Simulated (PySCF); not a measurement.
# C₂H₅GeN₃: NMR shieldings, spin-spin couplings, relativistic core levels

Aim: compute the NMR shieldings, spin-spin couplings, relativistic core levels of C₂H₅GeN₃ (`[GeH3][n]1nccn1`).

Programs: PySCF 2.14.0, with routines of our own; each step states its level. All values are computed. Atoms count from 0.

### 1 The starting structure

11 atoms, charge 0, multiplicity 1; geometry from: GFN2-xTB.

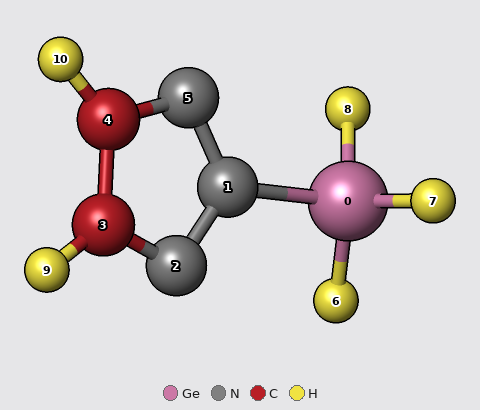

The starting geometry (germanium pink, nitrogen grey, carbon red, hydrogen yellow).

### 2 Geometry optimisation at PBE0-D3(BJ)/def2-SVP

Job settings and geometry (Å):

```
{"job": {"xc": "PBE0", "basis": "def2-SVP", "d3": "d3bj", "grid": 1, "maxiter": 30, "shake": 0.01, "kind": "geom"}, "charge": 0, "multiplicity": 1}
Ge     2.069180    -0.036730    -0.164040
N      0.214450     0.036570    -0.034210
N     -0.602180    -0.279130    -1.035790
C     -1.770400    -0.184340    -0.533200
C     -1.695860     0.192300     0.799820
N     -0.411250     0.336530     1.086400
H      2.342980     0.305360    -1.592080
H      2.499300    -1.388010     0.189250
H      2.530110     1.005200     0.828430
H     -2.675830    -0.389550    -1.111140
H     -2.462390     0.375970     1.550890
```

Launch:

```bash
$ OMP_NUM_THREADS=1 python heavy_run.py task.json out
```

One launch serves the whole session: the jobs run in the order shown.

What it wrote:

```text
step   0  E = -2319.46793428  max force = 0.068062
step   1  E = -2319.47394473  max force = 0.014034
step   2  E = -2319.47432944  max force = 0.005750
step   3  E = -2319.47421676  max force = 0.005362
step   4  E = -2319.47439324  max force = 0.001400
step   5  E = -2319.47439157  max force = 0.001927
step   6  E = -2319.47440945  max force = 0.000317
step   7  E = -2319.47440957  max force = 0.000248
optimisation converged
```

Run time: 49 s. Hardware: 1 thread of Arm Neoverse V2, shared host; peak memory 0.53 GiB.

Along the way: (the energy doesn't fall at every step)

```csv
step,energy from step 0 (eV),largest force component (eV/Å)
0,0.0000,3.4999
1,-0.1636,0.7217
2,-0.1740,0.2957
3,-0.1710,0.2757
4,-0.1758,0.0720
5,-0.1757,0.0991
6,-0.1762,0.0163
7,-0.1762,0.0128
```

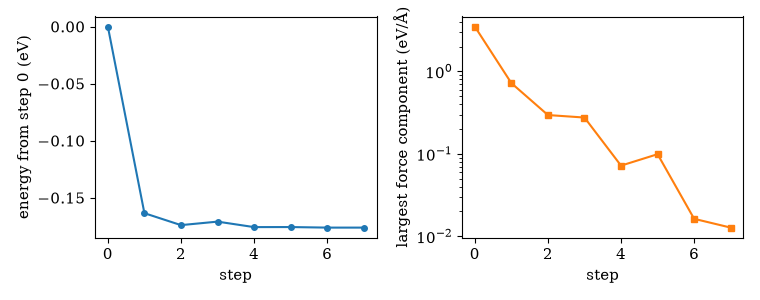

Energy and largest force along the relaxation.

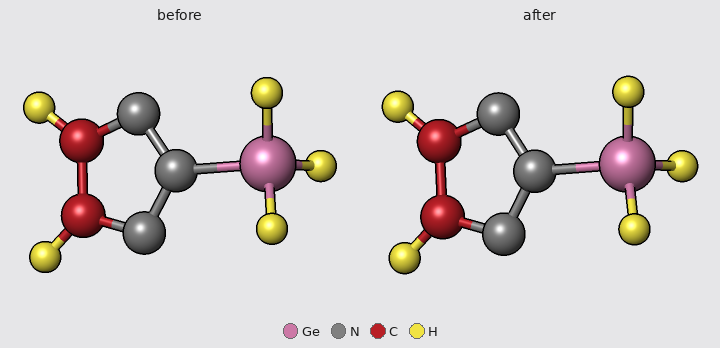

Before and after, at one scale.

Distances of close pairs at the start and the end, largest changes first:

```csv
bond,before (Å),after (Å),change (Å)
Ge0–H7,1.461,1.533,+0.072
N2–C3,1.275,1.327,+0.052
Ge0–H6,1.494,1.529,+0.035
Ge0–N1,1.861,1.883,+0.022
C3–C4,1.387,1.407,+0.019
Ge0–H8,1.511,1.529,+0.018
N1–N2,1.330,1.323,-0.008
C3–H9,1.094,1.088,-0.005
```

The end geometry stands in the next job.

```csv
at the end point,value
point group (found at 0.08 Å tolerance),Cs
"rotational constants (GHz, main isotopes)","8.808, 1.377, 1.210"
dipole moment (D),0.83
```

### 3 NMR shieldings: PBE0/pcJ-1 Ge:dyall-v2z, spin–orbit

Job settings and geometry (Å):

```
{"job": {"kind": "hnmr", "xc": "PBE0", "basis": {"default": "pcJ-1", "Ge": "dyall-v2z"}, "rel": "so"}, "charge": 0, "multiplicity": 1}
Ge     1.504504     0.036621    -0.179723
N     -0.372126     0.098103    -0.041728
N     -1.166876    -0.226026    -1.048049
C     -2.389340    -0.144320    -0.538603
C     -2.277216     0.236352     0.810946
N     -0.988704     0.378981     1.094293
H      1.822204     0.378819    -1.635618
H      1.941011    -1.386735     0.187253
H      2.024547     1.072951     0.816818
H     -3.270973    -0.351864    -1.141657
H     -3.046266     0.410816     1.560671
```

Method: PBE0/pcJ-1 Ge:dyall-v2z GIAO NMR shielding, X2C with spin-orbit coupling, screened-nuclear two-electron part, Gaussian nuclei, gas phase.

What it wrote:

```text
spin-free SCF
coarse grid: 45496 points
cycle   1  E = -2341.8161025867  dE =  9.518e-01  |g| = 5.374e-01  |ddm| = 3.003e+00
cycle   2  E = -2341.7723224853  dE =  4.378e-02  |g| = 7.941e-01  |ddm| = 7.490e-01
cycle   3  E = -2341.8518114153  dE = -7.949e-02  |g| = 1.130e-01  |ddm| = 4.553e-01
cycle   4  E = -2341.8529154586  dE = -1.104e-03  |g| = 9.870e-02  |ddm| = 1.382e-01
cycle   5  E = -2341.8545975066  dE = -1.682e-03  |g| = 6.978e-03  |ddm| = 5.960e-02
cycle   6  E = -2341.8546066187  dE = -9.112e-06  |g| = 3.324e-03  |ddm| = 9.078e-03
cycle   7  E = -2341.8546090758  dE = -2.457e-06  |g| = 1.073e-03  |ddm| = 2.795e-03
final grid: 95296 points
cycle   8  E = -2341.8547240902  dE =  2.017e-07  |g| = 1.680e-03  |ddm| = 1.523e-03
cycle   9  E = -2341.8547233679  dE =  7.223e-07  |g| = 2.566e-03  |ddm| = 2.165e-03
cycle  10  E = -2341.8547245621  dE = -1.194e-06  |g| = 9.491e-05  |ddm| = 1.355e-03
cycle  11  E = -2341.8547245608  dE =  1.276e-09  |g| = 1.186e-04  |ddm| = 1.263e-04
cycle  12  E = -2341.8547245638  dE = -2.984e-09  |g| = 1.252e-05  |ddm| = 8.446e-05
converged SCF energy = -2341.8547245638
two-component SCF
cycle   1  E = -2341.8174414537  dE = -2.342e+03  |FDS-SDF| = 1.504e+01
cycle   2  E = -2341.8976224949  dE = -8.018e-02  |FDS-SDF| = 7.133e-02
cycle   3  E = -2341.8976781261  dE = -5.563e-05  |FDS-SDF| = 2.461e-03
cycle   4  E = -2341.8976788013  dE = -6.752e-07  |FDS-SDF| = 1.375e-03
cycle   5  E = -2341.8976788906  dE = -8.930e-08  |FDS-SDF| = 4.877e-04
cycle   6  E = -2341.8976789118  dE = -2.127e-08  |FDS-SDF| = 4.084e-05
converged, E = -2341.8976789118

Field gradients (au) and densities at the nuclei (bohr^-3)
atom        Vxx        Vyy        Vzz        centre      nuclear mean
  0 Ge    -0.8837    -0.9502     1.8339      29255.359      29225.983
  1 N     -0.0167    -0.5859     0.6027        204.458        204.453
  2 N      0.3484     0.6800    -1.0284        204.922        204.917
  3 C      0.0031     0.1539    -0.1570        125.896        125.894
  4 C      0.0031     0.1539    -0.1570        125.896        125.894
  5 N      0.3482     0.6802    -1.0284        204.922        204.917
  6 H     -0.0669    -0.0703     0.1372          0.407          0.407
  7 H     -0.0652    -0.0697     0.1349          0.408          0.408
  8 H     -0.0669    -0.0703     0.1372          0.407          0.407
  9 H     -0.1406    -0.1639     0.3045          0.469          0.469
 10 H     -0.1406    -0.1639     0.3046          0.469          0.469
without picture change
  0 Ge                           1.8918                     45023.985

Core orbital energies (eV)
atom   shell        mean    spread
  0 Ge 1s       -11006.953   0.000
  0 Ge 2s        -1391.770   0.000
  0 Ge 3s         -177.240   0.000
  0 Ge 4s          -17.888   0.000
  0 Ge 2p1/2     -1236.465   0.000
  0 Ge 2p3/2     -1204.705   0.022
  0 Ge 3p1/2      -125.638   0.000
  0 Ge 3p3/2      -121.295   0.074
  0 Ge 3d3/2       -33.866   0.102
  0 Ge 3d5/2       -33.275   0.141

Shielding tensors (ppm)
atom      isotropic    diamagn.    paramagn.     s11        s22        s33       span
  0 Ge     1681.68     2651.00     -969.33    1598.55    1647.75    1798.73     200.19
  1 N       -12.16      326.23     -338.39    -125.52       2.34      86.69     212.21
  2 N      -112.57      322.62     -435.19    -346.81    -171.26     180.35     527.16
  3 C        44.50      256.03     -211.53     -44.46      45.95     131.99     176.45
  4 C        44.47      255.90     -211.43     -44.54      45.96     132.00     176.54
  5 N      -112.66      322.48     -435.15    -346.91    -171.36     180.27     527.18
  6 H        25.32       27.80       -2.48      17.70      22.22      36.06      18.36
  7 H        25.56       27.87       -2.31      18.96      21.52      36.20      17.23
  8 H        25.32       27.83       -2.50      17.70      22.22      36.06      18.36
  9 H        23.55       29.30       -5.75      21.57      24.21      24.86       3.29
 10 H        23.55       29.37       -5.82      21.57      24.20      24.86       3.29
```

It took 2.4 min on 1 thread of Arm Neoverse V2, shared host; peak memory 1.6 GiB.

Key values:

```csv
quantity,value
energy from spin-orbit coupling,-0.0430 Eh
```

### 4 Spin-spin couplings: PBE0/pcJ-1 Ge:dyall-v2z, spin–orbit

Settings changed since step 3:

```diff
@@ -1,2 +1,2 @@
-{"job": {"kind": "hnmr", "xc": "PBE0", "basis": {"default": "pcJ-1", "Ge": "dyall-v2z"}, "rel": "so"}, "charge": 0, "multiplicity": 1}
+{"job": {"kind": "hj", "xc": "PBE0", "basis": {"default": "pcJ-1", "Ge": "dyall-v2z"}, "rel": "so", "atoms": [0]}, "charge": 0, "multiplicity": 1}
 Ge     1.504504     0.036621    -0.179723
```

Level: PBE0/pcJ-1 Ge:dyall-v2z indirect spin-spin coupling, X2C with spin-orbit coupling, screened-nuclear two-electron part, Gaussian nuclei, gas phase.

What it wrote:

```text
spin-free SCF
coarse grid: 45496 points
cycle   1  E = -2341.8161025867  dE =  9.518e-01  |g| = 5.374e-01  |ddm| = 3.003e+00
cycle   2  E = -2341.7723224853  dE =  4.378e-02  |g| = 7.941e-01  |ddm| = 7.490e-01
cycle   3  E = -2341.8518114153  dE = -7.949e-02  |g| = 1.130e-01  |ddm| = 4.553e-01
cycle   4  E = -2341.8529154586  dE = -1.104e-03  |g| = 9.870e-02  |ddm| = 1.382e-01
cycle   5  E = -2341.8545975066  dE = -1.682e-03  |g| = 6.978e-03  |ddm| = 5.960e-02
cycle   6  E = -2341.8546066187  dE = -9.112e-06  |g| = 3.324e-03  |ddm| = 9.078e-03
cycle   7  E = -2341.8546090758  dE = -2.457e-06  |g| = 1.073e-03  |ddm| = 2.795e-03
final grid: 95296 points
cycle   8  E = -2341.8547240902  dE =  2.017e-07  |g| = 1.680e-03  |ddm| = 1.523e-03
cycle   9  E = -2341.8547233679  dE =  7.223e-07  |g| = 2.566e-03  |ddm| = 2.165e-03
cycle  10  E = -2341.8547245621  dE = -1.194e-06  |g| = 9.491e-05  |ddm| = 1.355e-03
cycle  11  E = -2341.8547245608  dE =  1.276e-09  |g| = 1.186e-04  |ddm| = 1.263e-04
cycle  12  E = -2341.8547245638  dE = -2.984e-09  |g| = 1.252e-05  |ddm| = 8.446e-05
converged SCF energy = -2341.8547245638
two-component SCF
cycle   1  E = -2341.8174414537  dE = -2.342e+03  |FDS-SDF| = 1.504e+01
cycle   2  E = -2341.8976224949  dE = -8.018e-02  |FDS-SDF| = 7.133e-02
cycle   3  E = -2341.8976781261  dE = -5.563e-05  |FDS-SDF| = 2.461e-03
cycle   4  E = -2341.8976788013  dE = -6.752e-07  |FDS-SDF| = 1.375e-03
cycle   5  E = -2341.8976788906  dE = -8.930e-08  |FDS-SDF| = 4.877e-04
cycle   6  E = -2341.8976789118  dE = -2.127e-08  |FDS-SDF| = 4.084e-05
converged, E = -2341.8976789118

Indirect spin-spin couplings
  i        j     bonds      J/Hz   K/1e19 T2/J   anisotropy/Hz
  0  73Ge   1  15N    1        5.68      133.36        15.7
  0  73Ge   2  15N    2        3.85       90.45         1.6
  0  73Ge   3  13C    3       -1.56       14.73        -1.4
  0  73Ge   4  13C    3       -1.56       14.74        -1.4
  0  73Ge   5  15N    2        3.86       90.50         1.6
  0  73Ge   6   1H    1     -113.10      269.11       -18.3
  0  73Ge   7   1H    1     -110.77      263.55       -17.9
  0  73Ge   8   1H    1     -113.10      269.11       -18.3
  0  73Ge   9   1H    4       -0.20        0.48        -0.4
  0  73Ge  10   1H    4       -0.20        0.48        -0.4
```

Run time: 2.1 min. Hardware: 1 thread of Arm Neoverse V2, shared host; peak memory 1.2 GiB.

From this job:

```csv
quantity,value
energy from spin-orbit coupling,-0.0430 Eh
```

### 5 Relativistic core levels: PBE0/pcJ-1 Ge:dyall-v2z, spin–orbit

Settings changed since step 4:

```diff
@@ -1,2 +1,2 @@
-{"job": {"kind": "hj", "xc": "PBE0", "basis": {"default": "pcJ-1", "Ge": "dyall-v2z"}, "rel": "so", "atoms": [0]}, "charge": 0, "multiplicity": 1}
+{"job": {"kind": "hxps", "xc": "PBE0", "basis": {"default": "pcJ-1", "Ge": "dyall-v2z"}, "rel": "so", "holes": [[0, "2p"]]}, "charge": 0, "multiplicity": 1}
 Ge     1.504504     0.036621    -0.179723
```

Method: PBE0/pcJ-1 Ge:dyall-v2z core ionisation, delta-SCF with one localised hole, X2C with spin-orbit coupling, screened-nuclear two-electron part, Gaussian nuclei, gas phase.

What it wrote:

```text
spin-free SCF
coarse grid: 45496 points
cycle   1  E = -2341.8161025867  dE =  9.518e-01  |g| = 5.374e-01  |ddm| = 3.003e+00
cycle   2  E = -2341.7723224853  dE =  4.378e-02  |g| = 7.941e-01  |ddm| = 7.490e-01
cycle   3  E = -2341.8518114153  dE = -7.949e-02  |g| = 1.130e-01  |ddm| = 4.553e-01
cycle   4  E = -2341.8529154586  dE = -1.104e-03  |g| = 9.870e-02  |ddm| = 1.382e-01
cycle   5  E = -2341.8545975066  dE = -1.682e-03  |g| = 6.978e-03  |ddm| = 5.960e-02
cycle   6  E = -2341.8546066187  dE = -9.112e-06  |g| = 3.324e-03  |ddm| = 9.078e-03
cycle   7  E = -2341.8546090758  dE = -2.457e-06  |g| = 1.073e-03  |ddm| = 2.795e-03
final grid: 95296 points
cycle   8  E = -2341.8547240902  dE =  2.017e-07  |g| = 1.680e-03  |ddm| = 1.523e-03
cycle   9  E = -2341.8547233679  dE =  7.223e-07  |g| = 2.566e-03  |ddm| = 2.165e-03
cycle  10  E = -2341.8547245621  dE = -1.194e-06  |g| = 9.491e-05  |ddm| = 1.355e-03
cycle  11  E = -2341.8547245608  dE =  1.276e-09  |g| = 1.186e-04  |ddm| = 1.263e-04
cycle  12  E = -2341.8547245638  dE = -2.984e-09  |g| = 1.252e-05  |ddm| = 8.446e-05
converged SCF energy = -2341.8547245638
two-component SCF
cycle   1  E = -2341.8174414537  dE = -2.342e+03  |FDS-SDF| = 1.504e+01
cycle   2  E = -2341.8976224949  dE = -8.018e-02  |FDS-SDF| = 7.133e-02
cycle   3  E = -2341.8976781261  dE = -5.563e-05  |FDS-SDF| = 2.461e-03
cycle   4  E = -2341.8976788013  dE = -6.752e-07  |FDS-SDF| = 1.375e-03
cycle   5  E = -2341.8976788906  dE = -8.930e-08  |FDS-SDF| = 4.877e-04
cycle   6  E = -2341.8976789118  dE = -2.127e-08  |FDS-SDF| = 4.084e-05
converged, E = -2341.8976789118

Field gradients (au) and densities at the nuclei (bohr^-3)
atom        Vxx        Vyy        Vzz        centre      nuclear mean
  0 Ge    -0.8837    -0.9502     1.8339      29255.359      29225.983
  1 N     -0.0167    -0.5859     0.6027        204.458        204.453
  2 N      0.3484     0.6800    -1.0284        204.922        204.917
  3 C      0.0031     0.1539    -0.1570        125.896        125.894
  4 C      0.0031     0.1539    -0.1570        125.896        125.894
  5 N      0.3482     0.6802    -1.0284        204.922        204.917
  6 H     -0.0669    -0.0703     0.1372          0.407          0.407
  7 H     -0.0652    -0.0697     0.1349          0.408          0.408
  8 H     -0.0669    -0.0703     0.1372          0.407          0.407
  9 H     -0.1406    -0.1639     0.3045          0.469          0.469
 10 H     -0.1406    -0.1639     0.3046          0.469          0.469
without picture change
  0 Ge                           1.8918                     45023.985

Core orbital energies (eV)
atom   shell        mean    spread
  0 Ge 1s       -11006.953   0.000
  0 Ge 2s        -1391.770   0.000
  0 Ge 3s         -177.240   0.000
  0 Ge 4s          -17.888   0.000
  0 Ge 2p1/2     -1236.465   0.000
  0 Ge 2p3/2     -1204.705   0.022
  0 Ge 3p1/2      -125.638   0.000
  0 Ge 3p3/2      -121.295   0.074
  0 Ge 3d3/2       -33.866   0.102
  0 Ge 3d5/2       -33.275   0.141

hole in 2p3/2 of atom 0
cycle   1  E = -2295.8967927266  dE = -2.296e+03  |FDS-SDF| = 6.561e+00
cycle   2  E = -2295.8191715968  dE =  7.762e-02  |FDS-SDF| = 5.599e+00
cycle   3  E = -2296.9814341886  dE = -1.162e+00  |FDS-SDF| = 6.031e-01
cycle   4  E = -2296.9990118789  dE = -1.758e-02  |FDS-SDF| = 1.016e-01
cycle   5  E = -2297.0005283930  dE = -1.517e-03  |FDS-SDF| = 4.869e-02
cycle   6  E = -2297.0010079048  dE = -4.795e-04  |FDS-SDF| = 1.285e-02
cycle   7  E = -2297.0010424804  dE = -3.458e-05  |FDS-SDF| = 1.503e-03
cycle   8  E = -2297.0010429820  dE = -5.017e-07  |FDS-SDF| = 1.205e-03
cycle   9  E = -2297.0010432749  dE = -2.928e-07  |FDS-SDF| = 1.640e-04
cycle  10  E = -2297.0010432936  dE = -1.876e-08  |FDS-SDF| = 5.198e-05
converged, E = -2297.0010432936

Core binding energies (eV)
atom   line    delta-SCF   -orbital   splitting
  0 Ge 2p3/2    1221.695    1204.70     31.76
```

It took 98 s on 1 thread of Arm Neoverse V2, shared host; peak memory 1.4 GiB.

In short:

```csv
quantity,value
energy from spin-orbit coupling,-0.0430 Eh
```

### 6 NMR shieldings: PBE0/pcJ-1 Ge:dyall-v2z, spin-free

Settings changed since step 5:

```diff
@@ -1,2 +1,2 @@
-{"job": {"kind": "hxps", "xc": "PBE0", "basis": {"default": "pcJ-1", "Ge": "dyall-v2z"}, "rel": "so", "holes": [[0, "2p"]]}, "charge": 0, "multiplicity": 1}
+{"job": {"kind": "hnmr", "xc": "PBE0", "basis": {"default": "pcJ-1", "Ge": "dyall-v2z"}, "rel": "sf"}, "charge": 0, "multiplicity": 1}
 Ge     1.504504     0.036621    -0.179723
```

Method: PBE0/pcJ-1 Ge:dyall-v2z GIAO NMR shielding, spin-free X2C, Gaussian nuclei, gas phase.

What it wrote:

```text
spin-free SCF
coarse grid: 45496 points
cycle   1  E = -2341.8161025867  dE =  9.518e-01  |g| = 5.374e-01  |ddm| = 3.003e+00
cycle   2  E = -2341.7723224853  dE =  4.378e-02  |g| = 7.941e-01  |ddm| = 7.490e-01
cycle   3  E = -2341.8518114153  dE = -7.949e-02  |g| = 1.130e-01  |ddm| = 4.553e-01
cycle   4  E = -2341.8529154586  dE = -1.104e-03  |g| = 9.870e-02  |ddm| = 1.382e-01
cycle   5  E = -2341.8545975066  dE = -1.682e-03  |g| = 6.978e-03  |ddm| = 5.960e-02
cycle   6  E = -2341.8546066187  dE = -9.112e-06  |g| = 3.324e-03  |ddm| = 9.078e-03
cycle   7  E = -2341.8546090758  dE = -2.457e-06  |g| = 1.073e-03  |ddm| = 2.795e-03
final grid: 95296 points
cycle   8  E = -2341.8547240902  dE =  2.017e-07  |g| = 1.680e-03  |ddm| = 1.523e-03
cycle   9  E = -2341.8547233679  dE =  7.223e-07  |g| = 2.566e-03  |ddm| = 2.165e-03
cycle  10  E = -2341.8547245621  dE = -1.194e-06  |g| = 9.491e-05  |ddm| = 1.355e-03
cycle  11  E = -2341.8547245608  dE =  1.276e-09  |g| = 1.186e-04  |ddm| = 1.263e-04
cycle  12  E = -2341.8547245638  dE = -2.984e-09  |g| = 1.252e-05  |ddm| = 8.446e-05
converged SCF energy = -2341.8547245638
check of the scalar solution
cycle   1  E = -2341.8547245638  dE = -2.342e+03  |FDS-SDF| = 1.252e-05
cycle   2  E = -2341.8547245638  dE = -5.002e-12  |FDS-SDF| = 1.644e-05
converged, E = -2341.8547245638

Field gradients (au) and densities at the nuclei (bohr^-3)
atom        Vxx        Vyy        Vzz        centre      nuclear mean
  0 Ge    -0.8835    -0.9500     1.8334      29253.722      29224.346
  1 N     -0.0168    -0.5859     0.6027        204.458        204.453
  2 N      0.3484     0.6800    -1.0284        204.922        204.917
  3 C      0.0031     0.1539    -0.1570        125.896        125.894
  4 C      0.0031     0.1539    -0.1570        125.896        125.894
  5 N      0.3482     0.6802    -1.0284        204.922        204.917
  6 H     -0.0669    -0.0703     0.1372          0.407          0.407
  7 H     -0.0652    -0.0698     0.1349          0.408          0.408
  8 H     -0.0669    -0.0703     0.1372          0.407          0.407
  9 H     -0.1406    -0.1639     0.3045          0.469          0.469
 10 H     -0.1406    -0.1639     0.3046          0.469          0.469
without picture change
  0 Ge                           1.8916                     45024.255

Core orbital energies (eV)
atom   shell        mean    spread
  0 Ge 1s       -11007.058   0.000
  0 Ge 2s        -1391.790   0.000
  0 Ge 3s         -177.243   0.000
  0 Ge 4s          -17.888   0.000
  0 Ge 2p        -1215.146   0.034
  0 Ge 3p         -122.720   0.114
  0 Ge 3d          -33.511   0.202

Shielding tensors (ppm)
atom      isotropic    diamagn.    paramagn.     s11        s22        s33       span
  0 Ge     1487.77     2767.56    -1279.79    1399.32    1448.92    1615.06     215.74
  1 N       -16.74      327.69     -344.43    -127.78      -3.46      81.03     208.81
  2 N      -114.32      324.09     -438.41    -348.91    -173.38     179.33     528.24
  3 C        43.53      256.99     -213.46     -45.45      44.90     131.14     176.60
  4 C        43.51      256.87     -213.36     -45.53      44.90     131.15     176.68
  5 N      -114.42      323.95     -438.37    -349.01    -173.49     179.25     528.26
  6 H        25.64       27.85       -2.21      18.82      21.85      36.25      17.44
  7 H        25.85       27.91       -2.06      20.08      21.13      36.34      16.26
  8 H        25.64       27.87       -2.23      18.82      21.85      36.25      17.44
  9 H        23.56       29.31       -5.75      21.54      24.21      24.94       3.40
 10 H        23.56       29.37       -5.81      21.54      24.21      24.94       3.40
```

It took 55 s on 1 thread of Arm Neoverse V2, shared host; peak memory 1.4 GiB.

(Continued in part 2 of 2.)
